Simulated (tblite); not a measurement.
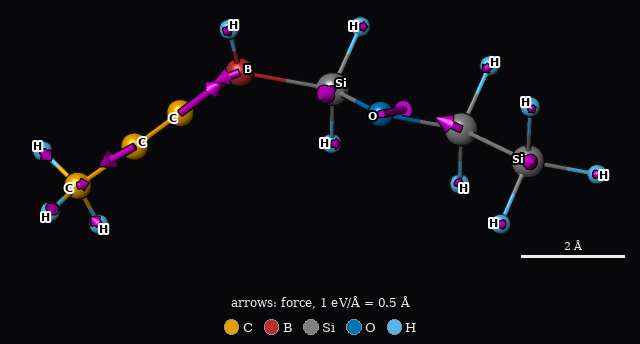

Starting geometry of C$_{3}$H$_{11}$BOSi$_{3}$ with the computed forces as purple arrows. The picture is a ball-and-stick view, seen at a tilt.

Method: GFN2-xTB geometry optimisation, gas phase in tblite. 

Question: What follows when this structure is relaxed?

Answer: It isn't relaxed: the largest force vector, on the O atom, is 2.98 eV/Å. The final displacements have little in common with the starting forces (cosine between the two patterns 0.10). The energy falls by 20.6 kcal/mol in 191 geometry steps. The atom that moves furthest after the best rigid fit is an H atom (3.46 Å). By element the largest moves are H 3.46 Å, O 1.92 Å, B 1.81 Å, Si 1.21 Å, C 1.02 Å. Some distances before and after: Si–Si 2.746 → 3.214 Å, O–Si 1.714 → 1.617 Å, O–Si 1.724 → 1.636 Å, Si–Si 2.228 → 2.302 Å. Bond angles that change, for instance: Si–O–Si 106.0° → 162.3°, B–Si–H 108.5° → 116.9°, O–Si–H 109.8° → 102.3°. Among other motions, groups turn about O–Si by about 170°, O–Si by about 155°, B–Si by about 55°.

Run time: the GFN2-xTB geometry optimisation behind this (19 atoms in its input) took 2 s of wall time on one thread of Arm Neoverse V1, with a peak memory of 0.18 GiB. The host was shared, so the time is rough.
